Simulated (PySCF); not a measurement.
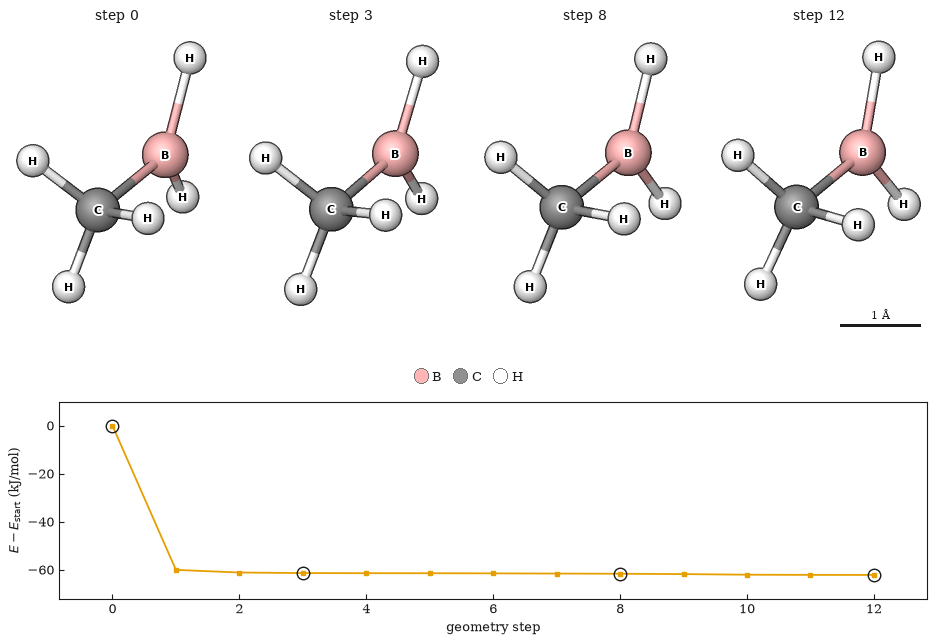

Frames of a relaxation of CH3BH2, marked on the history of the run. The picture is a ball-and-stick view, seen from a free direction.

The start comes from GFN2-xTB. Its atoms were then displaced at random by about 0.03 Å.

These are results of PBE0-D3(BJ)/def2-SVP geometry optimisation, gas phase (PySCF), not measurements. 

**Describe the path.**

Over 12 geometry steps the energy falls by 62.1 kJ/mol. An H atom moves most after the best rigid fit: 0.27 Å. Largest moves by element: H 0.27 Å, B 0.09 Å, C 0.06 Å. Among the contacts that change: B–H 1.042 → 1.212 Å, B–C 1.638 → 1.553 Å, B–H 1.262 → 1.212 Å, C–H 1.064 → 1.113 Å. Bond angles that change, for instance: B–C–H 109.3° → 102.4°, H–B–H 121.9° → 118.0°, C–B–H 116.9° → 120.7°. Among other motions, groups turn about B–C by about 20°. The run took 7.3 s on 1 thread of Arm Neoverse V1 (shared host). From step 0 to 3: an H atom moves most (0.12 Å), energy −61.4 kJ/mol. From step 3 to 8: an H atom moves most (0.17 Å), energy −0.29 kJ/mol. From step 8 to 12: an H atom moves most (0.10 Å), energy −0.49 kJ/mol.
